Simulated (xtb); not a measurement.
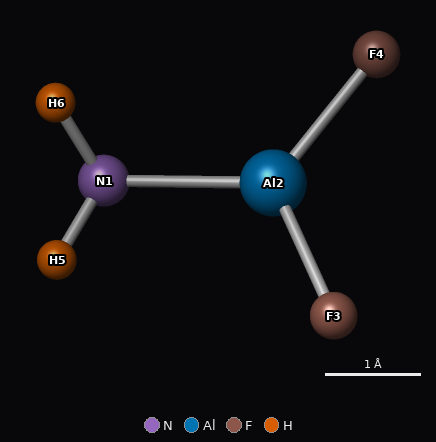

**Figure 1.** The starting structure (ball-and-stick view, seen at a tilt; atoms are numbered from 1 in the order of the input). Sticks mark near contacts. Bond lengths as drawn: Al–F 1.77 Å, Al–N 1.85 Å and H–N 1.03 to 1.07 Å.

**AlNH2F2: geometry relaxation (part 1 of 4)**

- system: AlNH2F2
- method: GFN2-xTB (xtb 6.7.1)

The geometry: force field.

**Log**
```
* xtb version 6.7.1
   ID    Z sym.   atoms
    1    7 N      1
    2   13 Al     2
    3    9 F      3, 4
    4    1 H      5, 6

           -------------------------------------------------
          |                Calculation Setup                |
           -------------------------------------------------

          program call               : xtb start.xyz --gfn 2 -o --json
          coordinate file            : start.xyz
          omp threads                :                     1

           -------------------------------------------------
          |                 G F N 2 - x T B                 |
           -------------------------------------------------

      * Hamiltonian:
        H0-scaling (s, p, d)           1.850000    2.230000    2.230000
        zeta-weighting                 0.500000
      * Dispersion:
        s8                             2.700000
        a1                             0.520000
        a2                             5.000000
        s9                             5.000000
      * Repulsion:
        kExp                           1.500000    1.000000
        rExp                           1.000000
      * Coulomb:
        alpha                          2.000000
        third order                    shell-resolved
        anisotropic                    true
        a3                             3.000000
        a5                             4.000000
        cn-shift                       1.200000
        cn-exp                         4.000000
        max-rad                        5.000000

          ...................................................
          :                      SETUP                      :
          :.................................................:
          :  # basis functions                  24          :
          :  # atomic orbitals                  23          :
          :  # shells                           11          :
          :  # electrons                        24          :
          :  max. iterations                   250          :
          :  Hamiltonian                  GFN2-xTB          :
          :  restarted?                      false          :
          :  GBSA solvation                  false          :
          :  PC potential                    false          :
          :  electronic temp.          300.0000000     K    :
          :  accuracy                    1.0000000          :
          :  -> integral cutoff          0.2500000E+02      :
          :  -> integral neglect         0.1000000E-07      :
          :  -> SCF convergence          0.1000000E-05 Eh   :
          :  -> wf. convergence          0.1000000E-03 e    :
          :  Broyden damping             0.4000000          :
          :  net charge                          0          :
          :  unpaired electrons                  0          :
          ...................................................

 iter      E             dE          RMSdq      gap      omega  full diag
   1    -14.6313185 -0.146313E+02  0.190E+01    3.52       0.0  T
   2    -14.6670390 -0.357206E-01  0.101E+01    3.93       1.0  T
   3    -14.6614981  0.554093E-02  0.521E+00    3.05       1.0  T
   4    -14.6844480 -0.229499E-01  0.135E+00    3.76       1.0  T
   5    -14.6859702 -0.152219E-02  0.430E-01    3.60       1.0  T
   6    -14.6860178 -0.476466E-04  0.158E-01    3.60       1.0  T
   7    -14.6860267 -0.881584E-05  0.403E-02    3.60       1.0  T
   8    -14.6860273 -0.626540E-06  0.997E-03    3.60       4.1  T
   9    -14.6860273 -0.312182E-07  0.593E-03    3.60       6.9  T
  10    -14.6860274 -0.477981E-07  0.863E-04    3.60      47.3  T
  11    -14.6860274 -0.173026E-09  0.478E-04    3.60      85.4  T

   *** convergence criteria satisfied after 11 iterations ***

         #    Occupation            Energy/Eh            Energy/eV
      -------------------------------------------------------------
         1        2.0000           -0.8030316             -21.8516
       ...           ...                  ...                  ...
         6        2.0000           -0.5054580             -13.7542
         7        2.0000           -0.5033495             -13.6968
         8        2.0000           -0.4994329             -13.5903
         9        2.0000           -0.4983805             -13.5616
        10        2.0000           -0.4927591             -13.4087
        11        2.0000           -0.4860135             -13.2251
        12        2.0000           -0.4339831             -11.8093 (HOMO)
        13                         -0.3016971              -8.2096 (LUMO)
        14                         -0.1696469              -4.6163
        15                         -0.0923237              -2.5123
        16                         -0.0756867              -2.0595
        17                         -0.0609716              -1.6591
       ...                                ...                  ...
        23                          0.7998418              21.7648
      -------------------------------------------------------------
                  HL-Gap            0.1322860 Eh            3.5997 eV
             Fermi-level           -0.3678401 Eh          -10.0094 eV

 SCC (total)                   0 d,  0 h,  0 min,  0.005 sec
 SCC setup                      ...        0 min,  0.000 sec (  1.712%)
 Dispersion                     ...        0 min,  0.000 sec (  0.637%)
 classical contributions        ...        0 min,  0.000 sec (  0.295%)
 integral evaluation            ...        0 min,  0.001 sec ( 14.188%)
 iterations                     ...        0 min,  0.003 sec ( 55.113%)
 molecular gradient             ...        0 min,  0.001 sec ( 25.351%)
 printout                       ...        0 min,  0.000 sec (  2.448%)

         :::::::::::::::::::::::::::::::::::::::::::::::::::::
         ::                     SUMMARY                     ::
         :::::::::::::::::::::::::::::::::::::::::::::::::::::
         :: total energy             -14.639420170764 Eh    ::
         :: gradient norm              0.080500089992 Eh/a0 ::
         :: HOMO-LUMO gap              3.599684213833 eV    ::
         ::.................................................::
         :: SCC energy               -14.686026735366 Eh    ::
         :: -> isotropic ES            0.072545412386 Eh    ::
         :: -> anisotropic ES          0.003449387132 Eh    ::
         :: -> anisotropic XC         -0.002250495941 Eh    ::
         :: -> dispersion             -0.001992351581 Eh    ::
         :: repulsion energy           0.046606564602 Eh    ::
         :: add. restraining           0.000000000000 Eh    ::
         :: total charge               0.000000000000 e     ::
         :::::::::::::::::::::::::::::::::::::::::::::::::::::

      -----------------------------------------------------------
     |                   =====================                   |
     |                        A N C O P T                        |
     |                   =====================                   |
     |               Approximate Normal Coordinate               |
     |                Rational Function Optimizer                |
      -----------------------------------------------------------
      -----------------------------------------------------------
     |                   =====================                   |
     |                        A N C O P T                        |
     |                   =====================                   |
     |               Approximate Normal Coordinate               |
     |                Rational Function Optimizer                |
      -----------------------------------------------------------

          ...................................................
          :                      SETUP                      :
          :.................................................:
          :   optimization level            normal          :
          :   max. optcycles                   200          :
          :   ANC micro-cycles                  20          :
          :   degrees of freedom                12          :
          :.................................................:
          :   RF solver                   davidson          :
          :   write xtbopt.log                true          :
          :   linear?                        false          :
          :   energy convergence         0.5000000E-05 Eh   :
          :   grad. convergence          0.1000000E-02 Eh/α :
          :   maxmium RF displ.          1.0000000          :
          :   Hlow (freq-cutoff)         0.1000000E-01      :
          :   Hmax (freq-cutoff)         5.0000000          :
          :   S6 in model hess.         20.0000000          :
          ...................................................

generating ANC from exact Hessian ...
Using Lindh-Hessian (1995)
 Shifting diagonal of input Hessian by    1.6326928212457709E-003
 Lowest  eigenvalues of input Hessian
    0.000000    0.000000    0.000000    0.000000    0.000000    0.000000
    0.010000    0.011065    0.025639    0.042422    0.066813    0.091737
    0.157107    0.389389    0.817064    1.079456    1.135879    1.189214
 Highest eigenvalues
    0.157107    0.389389    0.817064    1.079456    1.135879    1.189214

........................................................................
.............................. CYCLE    1 ..............................
........................................................................

 iter      E             dE          RMSdq      gap      omega  full diag
   1    -14.6860274 -0.146860E+02  0.148E-04    3.60       0.0  T
   2    -14.6860274 -0.212808E-10  0.107E-04    3.60     381.4  T
   3    -14.6860274 -0.219025E-11  0.694E-05    3.60     587.9  T
     SCC iter.                  ...        0 min,  0.001 sec
     gradient                   ...        0 min,  0.001 sec
 * total energy  :   -14.6394202 Eh     change       -0.3279741E-09 Eh
   gradient norm :     0.0804989 Eh/α   predicted     0.0000000E+00 (-100.00%)
   displ. norm   :     0.2158736 α      lambda       -0.1253581E-01
   maximum displ.:     0.1506792 α      in ANC's #8, #1, #2, ...

........................................................................
.............................. CYCLE    2 ..............................
........................................................................

 iter      E             dE          RMSdq      gap      omega  full diag
   1    -14.7079955 -0.147080E+02  0.746E-01    3.91       0.0  T
   2    -14.7084487 -0.453124E-03  0.789E-01    3.75       1.0  T
   3    -14.7086888 -0.240132E-03  0.475E-01    3.79       1.0  T
   4    -14.7086995 -0.106919E-04  0.200E-01    3.79       1.0  T
   5    -14.7087046 -0.510627E-05  0.275E-02    3.81       1.5  T
   6    -14.7087071 -0.249318E-05  0.392E-03    3.80      10.4  T
   7    -14.7087071 -0.331424E-08  0.213E-03    3.80      19.1  T
   8    -14.7087071 -0.262386E-08  0.531E-04    3.80      76.9  T
   9    -14.7087071 -0.684484E-10  0.138E-04    3.80     296.4  T
     SCC iter.                  ...        0 min,  0.002 sec
     gradient                   ...        0 min,  0.001 sec
 * total energy  :   -14.6494522 Eh     change       -0.1003205E-01 Eh
   gradient norm :     0.0530294 Eh/α   predicted    -0.6559993E-02 ( -34.61%)
   displ. norm   :     0.5233073 α      lambda       -0.2051799E-01
   maximum displ.:     0.3518440 α      in ANC's #8, #2, #7, ...

........................................................................
.............................. CYCLE    3 ..............................
........................................................................

 iter      E             dE          RMSdq      gap      omega  full diag
   1    -14.7428476 -0.147428E+02  0.222E+00    4.29       0.0  T
   2    -14.7468210 -0.397335E-02  0.139E+00    3.60       1.0  T
   3    -14.7474133 -0.592307E-03  0.706E-01    3.63       1.0  T
   4    -14.7474817 -0.684342E-04  0.392E-01    3.52       1.0  T
   5    -14.7474903 -0.857750E-05  0.340E-02    3.54       1.2  T
   6    -14.7474914 -0.108362E-05  0.277E-02    3.53       1.5  T
   7    -14.7474917 -0.280186E-06  0.946E-03    3.53       4.3  T
   8    -14.7474917 -0.378572E-07  0.964E-04    3.53      42.3  T
   9    -14.7474917 -0.432010E-10  0.417E-04    3.53      97.9  T
     SCC iter.                  ...        0 min,  0.002 sec
     gradient                   ...        0 min,  0.001 sec
 * total energy  :   -14.6502970 Eh     change       -0.8447405E-03 Eh
   gradient norm :     0.0584759 Eh/α   predicted    -0.1306843E-01 (1447.03%)
   displ. norm   :     0.4165441 α      lambda       -0.1219938E-01
   maximum displ.:     0.3016001 α      in ANC's #2, #1, #8, ...

........................................................................
.............................. CYCLE    4 ..............................
........................................................................

 iter      E             dE          RMSdq      gap      omega  full diag
   1    -14.7362711 -0.147363E+02  0.215E+00    3.78       0.0  T
   2    -14.7378702 -0.159911E-02  0.116E+00    3.96       1.0  T
   3    -14.7379638 -0.935865E-04  0.652E-01    3.96       1.0  T
   4    -14.7379493  0.144906E-04  0.250E-01    4.03       1.0  T
   5    -14.7380046 -0.552699E-04  0.172E-02    4.00       2.4  T
   6    -14.7380047 -0.577820E-07  0.997E-03    4.00       4.1  T
   7    -14.7380047 -0.781314E-07  0.289E-03    4.00      14.1  T
   8    -14.7380047 -0.975852E-09  0.874E-04    4.00      46.7  T
   9    -14.7380047 -0.668940E-10  0.319E-04    4.00     127.9  T
     SCC iter.                  ...        0 min,  0.002 sec
     gradient                   ...        0 min,  0.001 sec
 * total energy  :   -14.6565819 Eh     change       -0.6284958E-02 Eh
   gradient norm :     0.0322639 Eh/α   predicted    -0.7158042E-02 (  13.89%)
   displ. norm   :     0.1647546 α      lambda       -0.1763317E-02
   maximum displ.:     0.1052487 α      in ANC's #1, #2, #8, ...

........................................................................
.............................. CYCLE    5 ..............................
........................................................................

 iter      E             dE          RMSdq      gap      omega  full diag
   1    -14.7347560 -0.147348E+02  0.638E-01    3.89       0.0  T
   2    -14.7348753 -0.119288E-03  0.392E-01    3.95       1.0  T
   3    -14.7348759 -0.677421E-06  0.186E-01    3.94       1.0  T
   4    -14.7348900 -0.140797E-04  0.996E-02    3.97       1.0  T
   5    -14.7348922 -0.214934E-05  0.157E-02    3.97       2.6  T
   6    -14.7348922 -0.590052E-07  0.691E-03    3.97       5.9  T
   7    -14.7348922 -0.116296E-08  0.340E-03    3.97      12.0  T
   8    -14.7348922 -0.338363E-08  0.175E-04    3.97     233.9  T
   9    -14.7348922 -0.306777E-10  0.881E-05    3.97     463.2  T
     SCC iter.                  ...        0 min,  0.002 sec
     gradient                   ...        0 min,  0.001 sec
 * total energy  :   -14.6567411 Eh     change       -0.1592182E-03 Eh
   gradient norm :     0.0132648 Eh/α   predicted    -0.9055914E-03 ( 468.77%)
   displ. norm   :     0.1507042 α      lambda       -0.9950410E-03
   maximum displ.:     0.1277082 α      in ANC's #1, #2, #8, ...

........................................................................
.............................. CYCLE    6 ..............................
........................................................................
```

The xtb run behind this (6 atoms in its input) took 0.11 s (wall time) on one thread of Intel Xeon Platinum 8259CL (Skylake/Cascade Lake). Command: `xtb start.xyz --gfn 2 -o --json | tee run.log`. The host was shared with other jobs, which can slow a run.
